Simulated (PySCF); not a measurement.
**Run report: C3H3NO, excited-state calculation**

- system: C3H3NO (Isoxazole), SMILES c1cnoc1
- method: TDDFT PBE0/aug-cc-pVTZ, vertical, gas phase, core orbitals frozen in the response (PySCF 2.14.0)

The geometry comes from this level: PBE0-D3(BJ)/def2-TZVP.

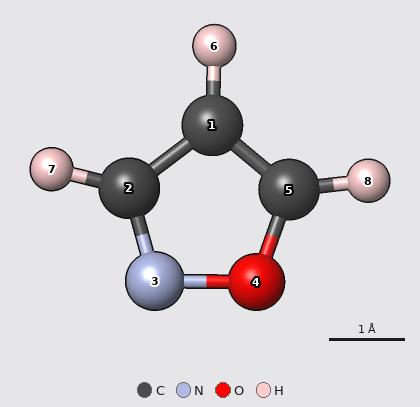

**Figure 1.** The structure (ball-and-stick view, seen on its broad side; atoms are numbered from 1 in the order of the input). Bond lengths as drawn: C–C 1.35 to 1.42 Å, C–H 1.08 Å, C–N 1.30 Å, C–O 1.33 Å and N–O 1.37 Å.

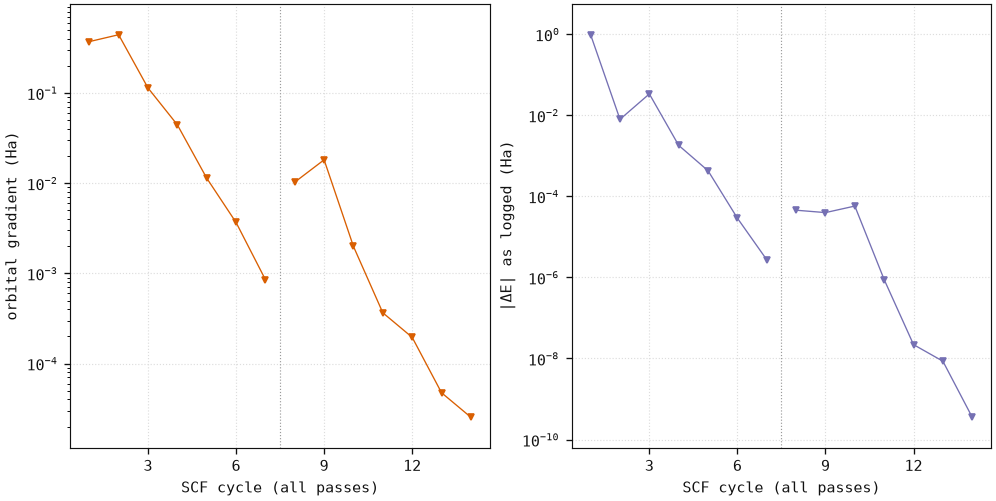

**Figure 2.** Convergence of the self-consistent field: orbital gradient and size of the energy change against the SCF cycle. The dotted line marks the change from a coarse to the final integration grid. The first 7 cycles use a coarse grid, the final grid takes over at cycle 8, and the field converges after 14 cycles in all.

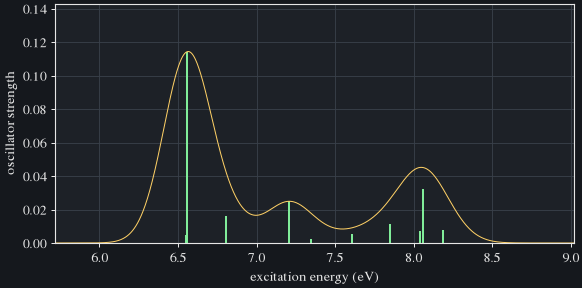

**Figure 3.** Computed excitations as sticks (degenerate states added up, dark ones marked on the axis), with a Gaussian envelope of 0.35 eV full width at half maximum, scaled to the tallest. Of the 10 states the lowest lies at 6.55 eV (f = 0.005); the strongest line is at 6.56 eV, or 189 nm (f = 0.114).

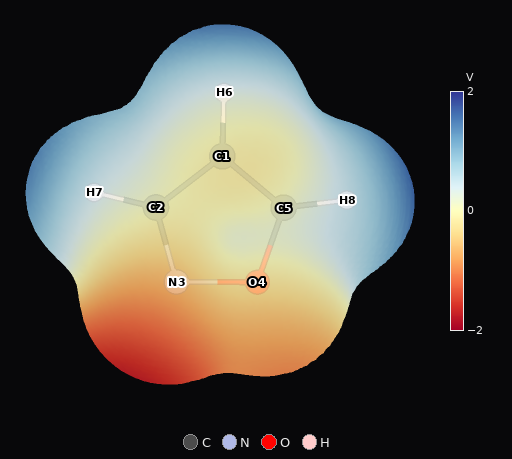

**Figure 4.** The electrostatic potential painted on the density surface at 0.002 e/bohr³, seen face on; red is negative and blue positive. A positive charge is drawn to the negative regions and a negative charge to the positive ones. Its dipole moment is 2.95 D.

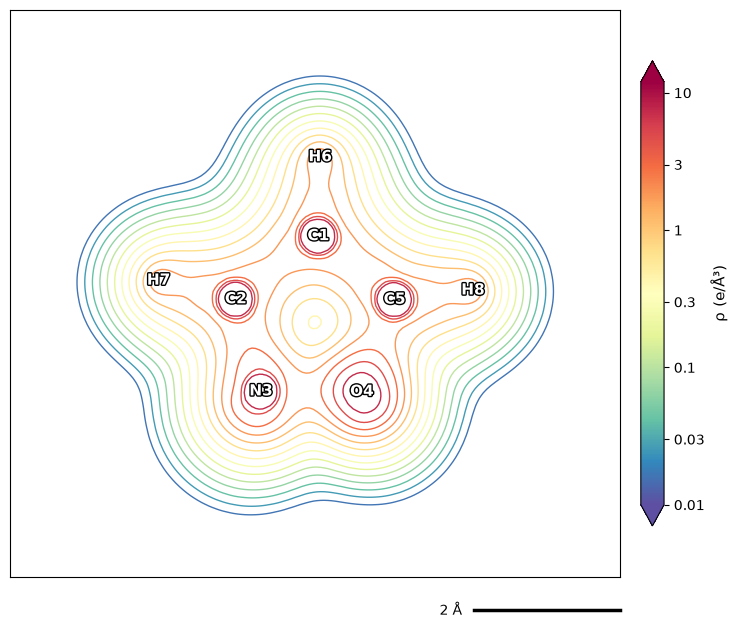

**Figure 5.** Electron density on the molecular plane. The section cuts through C, N, O and H sites. C–O (1.33 Å): ρ at the midpoint is about 2.5 e/Å³. C–C (1.35 Å): ρ is about 2.3 e/Å³ halfway. C–H (1.08 Å): ρ is about 2.1 e/Å³ halfway.

These pictures come from the run below.

**Input**
```
{"job": {"kind": "uv", "xc": "PBE0", "basis": "aug-cc-pVTZ", "ip": false, "dynamic": true}, "charge": 0, "multiplicity": 1}
C     -0.856326     0.752616     0.375239
C      0.199622    -0.190238     0.350726
N     -0.238181    -1.410490     0.225169
O     -1.606346    -1.308944     0.161613
C     -1.955138    -0.025882     0.251409
H     -0.803820     1.823616     0.468343
H      1.264108    -0.020390     0.421061
H     -3.012593     0.182879     0.213080
```

The first line tells a small driver script what to run in PySCF; the rest is the geometry in Å.

Run as:
```bash
OMP_NUM_THREADS=1 python <driver script> task.json out
```

**What the program printed**
```
coarse grid: 7272 points
cycle   1  E = -245.8300228614  dE =  9.714e-01  |g| = 3.720e-01  |ddm| = 6.451e+00
cycle   2  E = -245.8220723613  dE =  7.951e-03  |g| = 4.436e-01  |ddm| = 1.266e+00
cycle   3  E = -245.8557444780  dE = -3.367e-02  |g| = 1.140e-01  |ddm| = 6.000e-01
cycle   4  E = -245.8575557834  dE = -1.811e-03  |g| = 4.447e-02  |ddm| = 1.766e-01
cycle   5  E = -245.8579847225  dE = -4.289e-04  |g| = 1.140e-02  |ddm| = 6.981e-02
cycle   6  E = -245.8580136708  dE = -2.895e-05  |g| = 3.674e-03  |ddm| = 1.869e-02
cycle   7  E = -245.8580164006  dE = -2.730e-06  |g| = 8.533e-04  |ddm| = 6.009e-03
final grid: 71944 points
cycle   8  E = -245.8485501393  dE = -4.552e-05  |g| = 1.028e-02  |ddm| = 3.516e-01
cycle   9  E = -245.8485103794  dE =  3.976e-05  |g| = 1.818e-02  |ddm| = 3.283e-02
cycle  10  E = -245.8485680139  dE = -5.763e-05  |g| = 1.990e-03  |ddm| = 2.093e-02
cycle  11  E = -245.8485688970  dE = -8.831e-07  |g| = 3.655e-04  |ddm| = 3.073e-03
cycle  12  E = -245.8485689190  dE = -2.200e-08  |g| = 1.953e-04  |ddm| = 7.190e-04
cycle  13  E = -245.8485689276  dE = -8.570e-09  |g| = 4.744e-05  |ddm| = 2.920e-04
cycle  14  E = -245.8485689279  dE = -3.550e-10  |g| = 2.535e-05  |ddm| = 9.344e-05
converged SCF energy = -245.8485689279

Static polarisability (au): isotropic 43.080, principal 30.088 47.292 51.860

Singlet excitations
state   eV       nm        f      main configurations
  1   6.5494    189.3   0.00502   H-2->L 0.97
  2   6.5566    189.1   0.11435   H->L 0.89
  3   6.8048    182.2   0.01599   H->L+1 0.97
  4   7.2054    172.1   0.02490   H-1->L 0.68, H->L+4 0.22
  5   7.3454    168.8   0.00224   H->L+2 0.97
  6   7.6110    162.9   0.00533   H->L+3 0.90
  7   7.8514    157.9   0.01125   H-1->L+1 0.90
  8   8.0419    154.2   0.00712   H->L+5 0.61, H-2->L+1 0.23, H->L+4 0.13
  9   8.0589    153.8   0.03215   H-2->L+1 0.71, H->L+5 0.18
 10   8.1878    151.4   0.00755   H->L+6 0.87

Triplet excitations (Tamm-Dancoff, eV): 4.3455 5.4406 5.6284 6.5017
```

**Results in brief**

```json
{"quantity": "outcome", "value": "converged"}
{"quantity": "total energy", "value": "−245.848569 hartree"}
{"quantity": "HOMO", "value": "−7.88 eV"}
{"quantity": "LUMO", "value": "−0.60 eV"}
{"quantity": "dipole moment", "value": "2.95 D"}
{"quantity": "mean polarisability", "value": "43.08 a.u."}
{"quantity": "lowest singlet excitation", "value": "6.55 eV"}
{"quantity": "hardware", "value": "1 CPU thread, shared host"}
{"quantity": "wall time", "value": "38 s"}
{"quantity": "peak memory", "value": "0.99 GiB"}
```

Hardware: one thread of Arm Neoverse V2. The machine was shared with other jobs.
